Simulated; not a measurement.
# A vibronic line shape, S = 43.6

A model of a colour centre with displaced harmonic modes; the modes are chosen for illustration and stand for no material. The left panel shows six vibrations and how strongly an electronic transition excites each, the right one the spectrum that follows at 0 K. The transition without any vibration lies at 1.150 eV (dashed).

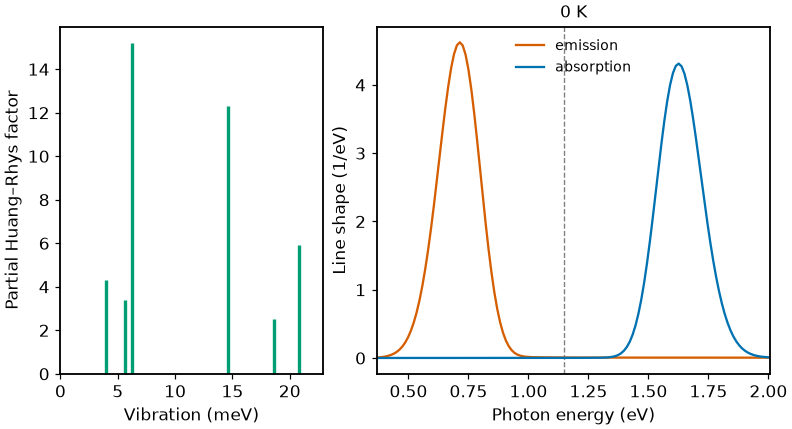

The Huang–Rhys factors add up to 43.63, the mean number of quanta that the transition leaves behind at low temperature. The mode at 14.6 meV carries the largest part of the relaxation energy, which is 0.48 eV in all. At absolute zero the zero-phonon line has a share exp(−43.63) = 1.1 × 10⁻¹⁹ of the line shape, before the factor of the photon energy that emission and absorption add, so the spectrum is all sideband. Emission peaks at 0.714 eV and absorption at 1.626 eV, on either side of the zero-phonon line.

Unless a measurement is named, the values are calculated.

Run time: 0.3 s on 1 thread of Arm Neoverse N1, shared host (sum-sidebands (post-processing)).
